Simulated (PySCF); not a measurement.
**C₃H₆O₂Si: density, localisation and related maps**

```tsv
atom	x (Å)	y (Å)	z (Å)
O	1.4133	-0.8554	0.8025
C	0.9765	-1.3129	-0.2206
C	-0.0011	-0.5832	-1.0670
Si	-0.2149	1.1423	-0.2673
C	-0.7479	0.7337	1.5328
O	-1.6456	-0.0357	1.7686
H	1.2893	-2.3134	-0.5730
H	-0.9390	-1.1429	-1.0539
H	0.3324	-0.5747	-2.1048
H	-1.3032	1.8519	-0.9427
H	1.0377	1.8917	-0.2750
H	-0.1964	1.1978	2.3744
```

Geometry: GFN2-xTB.

Method: PySCF, PBE0/pcSseg-1, SCF density, gas phase, non-relativistic.

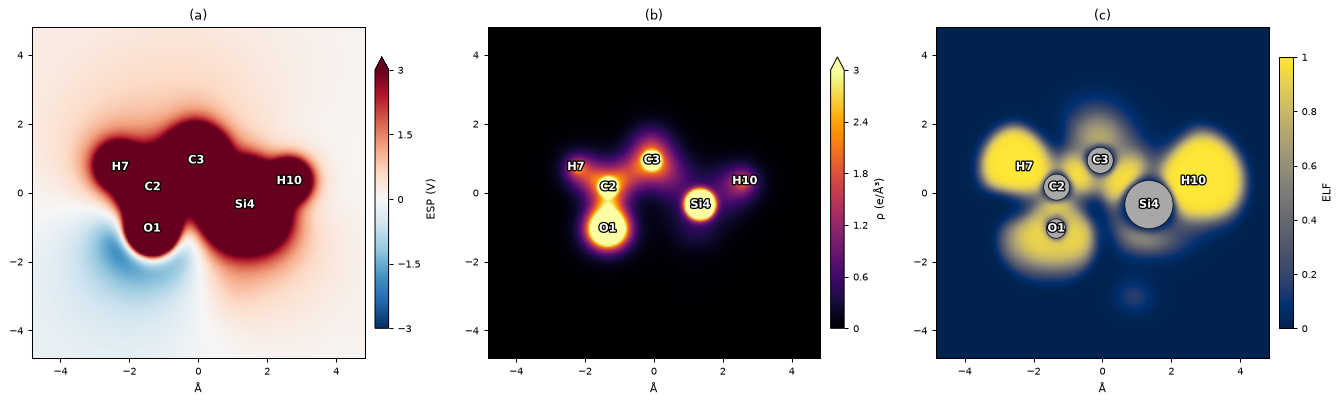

Figure 1. (a) molecular electrostatic potential; (b) total electron density; (c) ELF on the plane of atoms C3, C2 and H7. Grey discs cover the atomic cores in the ELF map.

> What do the fields say about this system?

Atoms in the plane: O, C, Si and H. C–O (1.20 Å): ρ at the midpoint is about 3.3 e/Å³; the ELF peaks at about 0.85 between the atoms (a short, multiple covalent bond). C–C (1.48 Å): ρ is about 1.8 e/Å³ halfway; the ELF peaks at about 0.95 between the atoms, as expected for a covalent bond. C–Si (1.91 Å): the density is about 0.89 e/Å³ at the midpoint; the ELF peaks at about 0.95 between the atoms, as expected for a covalent bond. C–H (1.11 Å): ρ at the midpoint is about 2 e/Å³; the ELF climbs to about 1 towards the hydrogen, as it does in any bond to H (a covalent bond by its length). Si–H (1.46 Å): ρ is about 0.81 e/Å³ halfway; the ELF climbs to about 1 towards the hydrogen. The ELF also peaks beside O1, away from the bonds: lone-pair regions. In this plane, outside the dense part of the molecule, the potential is most negative (−1.8 V) near O1.

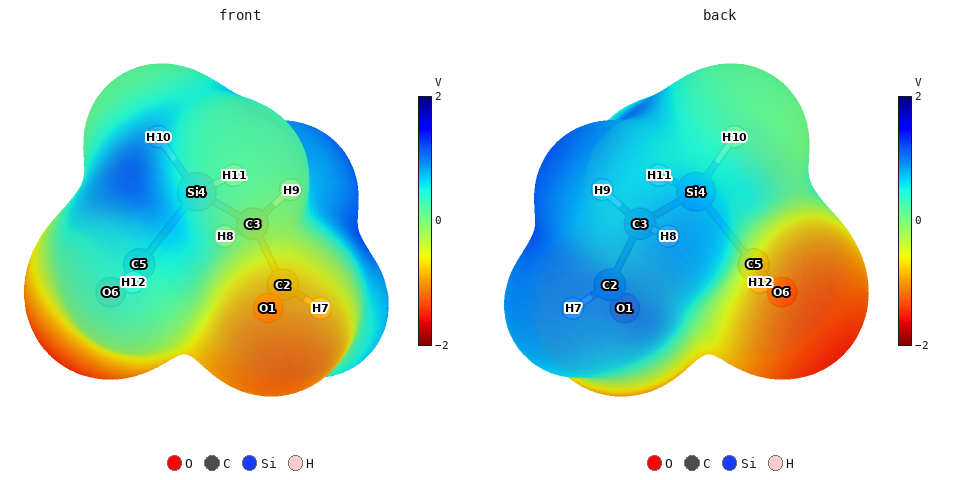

Figure 2. The electrostatic potential painted on the density surface at 0.001 e/bohr³, seen from the front and from behind; red is negative and blue positive.

> Describe the electrostatic potential map.

The most negative region (about −1.5 V) lies over O6, the most positive (about +1.1 V) over C2, Si4 and H9. O6 is a likely acceptor of a hydrogen bond.

> How polar is the molecule by this calculation?

Its dipole moment is 3.23 D.

The PBE0/pcSseg-1 NMR shielding run behind this (12 atoms in its input) took 32 s (wall time) on one thread of Arm Neoverse N1, with a peak memory of 0.68 GiB. The host was shared with other jobs.
